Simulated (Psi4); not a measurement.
## Molecular dynamics of P2H4 (part 1 of 2)

System: P2H4, SMILES PP.
Method: CAM-B3LYP/6-311G**, RKS, dispersion D3(BJ) (Psi4 1.11).

The geometry comes from this level: PBE0-D4/def2-TZVP.

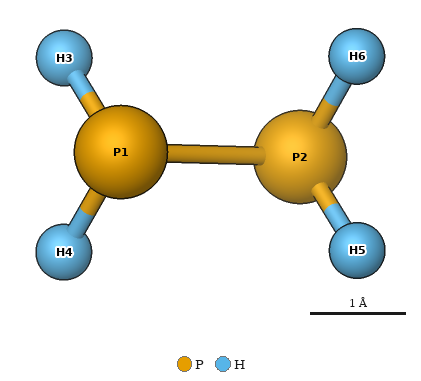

Figure 1. The starting structure (ball-and-stick view, seen on its broad side; atoms are numbered from 1 in the order of the input).

Input file (run.py)
```python
import numpy as np
from ase.calculators.psi4 import Psi4
from ase import Atoms
from ase import units
from ase.md.velocitydistribution import MaxwellBoltzmannDistribution, Stationary
from ase.md.verlet import VelocityVerlet

a = Atoms(['P', 'P', 'H', 'H', 'H', 'H'], positions=[
    [0.365100, -1.048800, -0.082300],
    [-0.365200, 1.049100, 0.078100],
    [-0.497000, -1.521600, 0.945000],
    [-0.572100, -1.392900, -1.094900],
    [0.502800, 1.524600, -0.942900],
    [0.566400, 1.389600, 1.097000],
])
calc = Psi4(atoms=a, method='cam-b3lyp-d3bj', basis='6-311G**', memory='1600MB', num_threads=1, charge=0, multiplicity=1, label='h4p2')
a.calc = calc

MaxwellBoltzmannDistribution(a, temperature_K=600.0, rng=np.random.default_rng(115))
Stationary(a)
dyn = VelocityVerlet(a, 1.0 * units.fs)
def show():
    ep, ek = a.get_potential_energy(), a.get_kinetic_energy()
    print(f'step {dyn.nsteps:3d}  Epot {ep:14.6f}  Ekin {ek:9.6f}  Etot {ep + ek:14.6f} eV  T {a.get_temperature():7.1f} K')
dyn.attach(show)
dyn.run(25)
```

Hardware: 1 thread of Intel Xeon @ 2.50GHz (Skylake/Cascade Lake), 176 GiB of memory available, shared host.

Launch command:
```bash
python run.py
```

What the program printed
```
gradient() will perform analytic gradient computation.

   => Loading Basis Set <=

    Name: 6-311G**
    Role: ORBITAL
    Keyword: BASIS

   => CAM-B3LYP-D3(BJ): Empirical Dispersion <=

        s6 =       1.000000
        s8 =       2.067400
        a1 =       0.370800
        a2 =       5.474300

         ---------------------------------------------------------
                                   SCF
                              RKS Reference
                        1 Threads,   1525 MiB Core
         ---------------------------------------------------------

  ==> Geometry <==

    Molecular point group: c1
    Full point group: C1

    Geometry (in Angstrom), charge = 0, multiplicity = 1:

       Center              X                  Y                   Z               Mass
    ------------   -----------------  -----------------  -----------------  -----------------
         P            0.379196819232    -1.116269399674    -0.086239457774    30.973761998420
         P           -0.377250752401     1.109874109741     0.118014360109    30.973761998420
         H           -0.500811020640    -1.554763933215     0.959958513609     1.007825032230
         H           -0.481587425264    -1.438087652146    -1.114231922253     1.007825032230
         H            0.023519785457     1.451977351646    -1.287712563376     1.007825032230
         H            0.899069656971     1.737422426047     0.465439219376     1.007825032230

  Running in c1 symmetry.

  Rotational constants: A =      2.09602  B =      0.17386  C =      0.17262 [cm^-1]
  Rotational constants: A =  62836.97375  B =   5212.20527  C =   5174.90662 [MHz]
  Nuclear repulsion =   84.678980493603078

  Charge       = 0
  Multiplicity = 1
  Electrons    = 34
  Nalpha       = 17
  Nbeta        = 17

  ==> Algorithm <==

  SCF Algorithm Type is DF.
  DIIS enabled.
  MOM disabled.
  Fractional occupation disabled.
  Guess Type is SAD.
  Energy threshold   = 1.00e-08
  Density threshold  = 1.00e-08
  Integral threshold = 1.00e-12

  ==> Primary Basis <==

  Basis Set: 6-311G**
    Blend: 6-311G**
    Number of shells: 40
    Number of basis functions: 76
    Number of Cartesian functions: 78
    Spherical Harmonics?: true
    Max angular momentum: 2

  ==> DFT Potential <==

   => LibXC <=

    Version 7.1.2

   => Composite Functional: CAM-B3LYP-D3BJ2B <=

    CAM-B3LYP-d3bj2b Hyb-GGA Exchange-Correlation Functional

    Deriv               =              1
    GGA                 =           TRUE
    Meta                =          FALSE

    Exchange Hybrid     =           TRUE
    MP2 Hybrid          =          FALSE

   => Exchange Functionals <=

    0.3500         Becke 88 [omega = 0.3300]
    0.4600   Short-range recipe for B88 functional - erf [omega = 0.3300]

   => Exact (HF) Exchange <=

    0.4600            HF,LR [omega = 0.3300]
    0.1900               HF

   => Correlation Functionals <=

    0.1900   Vosko, Wilk & Nusair (VWN5)
    0.8100   Lee, Yang & Parr

   => LibXC Density Thresholds  <==

    XC_HYB_GGA_XC_CAM_B3LYP:  1.00E-14

   => Molecular Quadrature <=

    Radial Scheme          =       TREUTLER
    Pruning Scheme         =           NONE
    Nuclear Scheme         =       TREUTLER

    Blocking Scheme        =         OCTREE
    BS radius alpha        =              1
    Pruning alpha          =              1
    Radial Points          =             75
    Spherical Points       =            302
    Total Points           =         130797
    Total Blocks           =           1054
    Max Points             =            256
    Max Functions          =             75
    Weights Tolerance      =       1.00E-15

   => Loading Basis Set <=

    Name: (6-311G** AUX)
    Role: JKFIT
    Keyword: DF_BASIS_SCF

  ==> Integral Setup <==

  DFHelper Memory: AOs need 0.047 GiB; user supplied 0.905 GiB.
  SCF_SUBTYPE=INCORE selected. In-core MEM_DF algorithm will be used.
  Using in-core AOs.

  ==> MemDFJK: Density-Fitted J/K Matrices <==

    J tasked:                   Yes
    K tasked:                   Yes
    wK tasked:                  Yes
    Omega:                3.300E-01
    Memory [MiB]:               926
    Algorithm:                 Core
    Schwarz Cutoff:           1E-12
    Mask sparsity (%):       3.2548
    Fitting Condition:        1E-10

   => Auxiliary Basis Set <=

  Basis Set: (6-311G** AUX)
    Blend: CC-PVTZ-JKFIT
    Number of shells: 114
    Number of basis functions: 362
    Number of Cartesian functions: 430
    Spherical Harmonics?: true
    Max angular momentum: 4

  Cached 100.0% of DFT collocation blocks in 0.213 [GiB].

  Minimum eigenvalue in the overlap matrix is 1.3064486264E-02.
  Reciprocal condition number of the overlap matrix is 2.6535753835E-03.
    Using symmetric orthogonalization.

  ==> Pre-Iterations <==

  SCF Guess: Superposition of Atomic Densities via on-the-fly atomic UHF (no occupation information).

   -------------------------
    Irrep   Nso     Nmo
   -------------------------
     A         76      76
   -------------------------
    Total      76      76
   -------------------------

  ==> Iterations <==

                           Total Energy        Delta E     RMS |[F,P]|

   @DF-RKS iter SAD:  -684.59348155894315   -6.84593e+02   0.00000e+00
   @DF-RKS iter   1:  -685.05313757926319   -4.59656e-01   6.58831e-03 ADIIS/DIIS
   @DF-RKS iter   2:  -685.09133716529266   -3.81996e-02   3.91411e-03 ADIIS/DIIS
   @DF-RKS iter   3:  -685.11158973223689   -2.02526e-02   2.27084e-04 ADIIS/DIIS
   @DF-RKS iter   4:  -685.11179252490228   -2.02793e-04   7.03006e-05 DIIS
   @DF-RKS iter   5:  -685.11181706135199   -2.45364e-05   1.25161e-05 DIIS
   @DF-RKS iter   6:  -685.11181768041240   -6.19060e-07   5.83689e-06 DIIS
   @DF-RKS iter   7:  -685.11181780700053   -1.26588e-07   8.81628e-07 DIIS
   @DF-RKS iter   8:  -685.11181781326388   -6.26335e-09   1.97580e-07 DIIS
   @DF-RKS iter   9:  -685.11181781365917   -3.95289e-10   4.33416e-08 DIIS
   @DF-RKS iter  10:  -685.11181781367054   -1.13687e-11   8.64539e-09 DIIS
  Energy and wave function converged.

  ==> Post-Iterations <==

   Electrons on quadrature grid:
      Ntotal   =   33.9999991445 ; deviation = -8.555e-07

    Orbital Energies [Eh]
    ---------------------

    Doubly Occupied:

       1A    -77.140278     2A    -77.131948     3A     -6.637344
       4A     -6.631816     5A     -4.799333     6A     -4.798760
       7A     -4.795210     8A     -4.793855     9A     -4.793205
      10A     -4.789176    11A     -0.759167    12A     -0.672205
      13A     -0.474959    14A     -0.426686    15A     -0.403577
      16A     -0.383020    17A     -0.305774

    Virtual:

      18A      0.002803    19A      0.036701    20A      0.051795
      21A      0.064293    22A      0.106862    23A      0.166432
      24A      0.181186    25A      0.190862    26A      0.209251
      27A      0.222997    28A      0.246670    29A      0.363947
      30A      0.377908    31A      0.398135    32A      0.448263
      33A      0.608239    34A      0.619481    35A      0.632440
      36A      0.653107    37A      0.667554    38A      0.757282
      39A      0.776178    40A      0.785193    41A      0.793784
      42A      0.900621    43A      0.956974    44A      0.994428
      45A      1.367583    46A      1.400594    47A      1.421676
      48A      1.440714    49A      1.447604    50A      1.465369
      51A      1.487300    52A      1.522267    53A      1.552701
      54A      1.626736    55A      1.663816    56A      1.699985
      57A      1.766503    58A      1.934421    59A      2.016006
      60A      2.036946    61A      2.068658    62A      2.190920
      63A      2.552822    64A      2.582063    65A      2.608628
      66A      2.657544    67A      6.939375    68A      6.988215
      69A     13.840675    70A     13.848813    71A     13.903906
      72A     13.919181    73A     13.930902    74A     13.954517
      75A    162.998092    76A    163.066182

    Final Occupation by Irrep:
              A
    DOCC [    17 ]
    NA   [    17 ]
    NB   [    17 ]

  @DF-RKS Final Energy:  -685.11181781367054

   => Energetics <=

    Nuclear Repulsion Energy =             84.6789804936030777
    One-Electron Energy =               -1114.9686160474011558
    Two-Electron Energy =                 381.5599321356931455
    DFT Exchange-Correlation Energy =     -36.3785827136214408
    Empirical Dispersion Energy =          -0.0035316819441765
    VV10 Nonlocal Energy =                  0.0000000000000000
    Total Energy =                       -685.1118178136705410

Computation Completed

Properties will be evaluated at   0.000000,   0.000000,   0.000000 [a0]

Properties computed using the SCF density matrix

 Multipole Moments:

 ------------------------------------------------------------------------------------
     Multipole            Electronic (a.u.)      Nuclear  (a.u.)        Total (a.u.)
 ------------------------------------------------------------------------------------

 L = 1.  Multiply by 2.5417464519 to convert [e a0] to [Debye]
 Dipole X            :         -0.0269127           -0.0578596           -0.0847724
 Dipole Y            :         -0.2353007            0.1901421           -0.0451587
 Dipole Z            :          0.8343620           -0.9447180           -0.1103559
 Magnitude           :                                                    0.1463014

 ------------------------------------------------------------------------------------

	total time  =          5 seconds =       0.08 minutes

         ------------------------------------------------------------
                                   SCF GRAD
         ------------------------------------------------------------

  ==> Geometry <==

    Molecular point group: c1
    Full point group: C1

    Geometry (in Angstrom), charge = 0, multiplicity = 1:

       Center              X                  Y                   Z               Mass
    ------------   -----------------  -----------------  -----------------  -----------------
         P            0.379196819232    -1.116269399674    -0.086239457774    30.973761998420
         P           -0.377250752401     1.109874109741     0.118014360109    30.973761998420
         H           -0.500811020640    -1.554763933215     0.959958513609     1.007825032230
         H           -0.481587425264    -1.438087652146    -1.114231922253     1.007825032230
         H            0.023519785457     1.451977351646    -1.287712563376     1.007825032230
         H            0.899069656971     1.737422426047     0.465439219376     1.007825032230

  Nuclear repulsion =   84.678980493603078

  ==> Basis Set <==

  Basis Set: 6-311G**
    Blend: 6-311G**
    Number of shells: 40
    Number of basis functions: 76
    Number of Cartesian functions: 78
    Spherical Harmonics?: true
    Max angular momentum: 2

  ==> DFJKGrad: Density-Fitted SCF Gradients <==

    Gradient:                    1
    J tasked:                  Yes
    K tasked:                  Yes
    wK tasked:                 Yes
    Omega:               3.300E-01
    Integrals threads:           1
    Memory [MiB]:             1144
    Schwarz Cutoff:          1E-12
    Fitting Condition:       1E-10

   => Auxiliary Basis Set <=

  Basis Set: (6-311G** AUX)
    Blend: CC-PVTZ-JKFIT
    Number of shells: 114
    Number of basis functions: 362
    Number of Cartesian functions: 430
    Spherical Harmonics?: true
    Max angular momentum: 4

  ==> DFT Potential <==

   => LibXC <=

    Version 7.1.2

   => Composite Functional: CAM-B3LYP-D3BJ2B <=

    CAM-B3LYP-d3bj2b Hyb-GGA Exchange-Correlation Functional

    Deriv               =              1
    GGA                 =           TRUE
    Meta                =          FALSE

    Exchange Hybrid     =           TRUE
    MP2 Hybrid          =          FALSE

   => Exchange Functionals <=

    0.3500         Becke 88 [omega = 0.3300]
    0.4600   Short-range recipe for B88 functional - erf [omega = 0.3300]

   => Exact (HF) Exchange <=

    0.4600            HF,LR [omega = 0.3300]
    0.1900               HF

   => Correlation Functionals <=

    0.1900   Vosko, Wilk & Nusair (VWN5)
    0.8100   Lee, Yang & Parr

   => LibXC Density Thresholds  <==

    XC_HYB_GGA_XC_CAM_B3LYP:  1.00E-14

   => Molecular Quadrature <=

    Radial Scheme          =       TREUTLER
    Pruning Scheme         =           NONE
    Nuclear Scheme         =       TREUTLER

    Blocking Scheme        =         OCTREE
    BS radius alpha        =              1
    Pruning alpha          =              1
    Radial Points          =             75
    Spherical Points       =            302
    Total Points           =         130797
    Total Blocks           =           1054
    Max Points             =            256
    Max Functions          =             75
    Weights Tolerance      =       1.00E-15

  -Total Gradient:
     Atom            X                  Y                   Z
    ------   -----------------  -----------------  -----------------
       1       -0.004781871449    -0.023321070108    -0.023896138982
       2       -0.032851932289    -0.000445594558     0.032455764334
       3       -0.004086998641     0.000591450692     0.007214658004
       4        0.013436099344     0.002747521313     0.011332979828
       5        0.014826349587     0.008275013754    -0.022346042679
       6        0.013458316333     0.012155642661    -0.004761375325

	total time  =          2 seconds =       0.03 minutes
```

Standard output
```
step   0  Epot  -18643.086396  Ekin  0.426437  Etot  -18642.659959 eV  T   549.8 K
step   1  Epot  -18643.064144  Ekin  0.405432  Etot  -18642.658712 eV  T   522.8 K
step   2  Epot  -18643.002282  Ekin  0.346906  Etot  -18642.655376 eV  T   447.3 K
step   3  Epot  -18642.948880  Ekin  0.295749  Etot  -18642.653131 eV  T   381.3 K
step   4  Epot  -18642.936476  Ekin  0.282296  Etot  -18642.654180 eV  T   364.0 K
step   5  Epot  -18642.951001  Ekin  0.294254  Etot  -18642.656747 eV  T   379.4 K
step   6  Epot  -18642.954945  Ekin  0.296852  Etot  -18642.658093 eV  T   382.8 K
step   7  Epot  -18642.927015  Ekin  0.269472  Etot  -18642.657543 eV  T   347.5 K
step   8  Epot  -18642.874753  Ekin  0.218922  Etot  -18642.655831 eV  T   282.3 K
step   9  Epot  -18642.824541  Ekin  0.170561  Etot  -18642.653980 eV  T   219.9 K
step  10  Epot  -18642.805123  Ekin  0.152060  Etot  -18642.653063 eV  T   196.1 K
step  11  Epot  -18642.830394  Ekin  0.176534  Etot  -18642.653860 eV  T   227.6 K
step  12  Epot  -18642.887772  Ekin  0.231618  Etot  -18642.656154 eV  T   298.6 K
step  13  Epot  -18642.942148  Ekin  0.283560  Etot  -18642.658587 eV  T   365.6 K
step  14  Epot  -18642.957232  Ekin  0.297933  Etot  -18642.659299 eV  T   384.2 K
step  15  Epot  -18642.923920  Ekin  0.266691  Etot  -18642.657229 eV  T   343.9 K
step  16  Epot  -18642.874285  Ekin  0.220296  Etot  -18642.653988 eV  T   284.0 K
step  17  Epot  -18642.855850  Ekin  0.202717  Etot  -18642.653133 eV  T   261.4 K
step  18  Epot  -18642.881279  Ekin  0.225867  Etot  -18642.655411 eV  T   291.2 K
step  19  Epot  -18642.917664  Ekin  0.259741  Etot  -18642.657923 eV  T   334.9 K
step  20  Epot  -18642.926570  Ekin  0.268043  Etot  -18642.658527 eV  T   345.6 K
step  21  Epot  -18642.896968  Ekin  0.239665  Etot  -18642.657303 eV  T   309.0 K
step  22  Epot  -18642.846217  Ekin  0.190924  Etot  -18642.655293 eV  T   246.2 K
step  23  Epot  -18642.805304  Ekin  0.151766  Etot  -18642.653538 eV  T   195.7 K
step  24  Epot  -18642.801531  Ekin  0.148466  Etot  -18642.653065 eV  T   191.4 K
step  25  Epot  -18642.842144  Ekin  0.187829  Etot  -18642.654316 eV  T   242.2 K
```

Cost: the Psi4 run behind this (6 atoms in its input) took 2.9 min (wall time) on one thread of Intel Xeon Platinum 8259CL (Skylake/Cascade Lake). The machine was shared, so the time is rough.
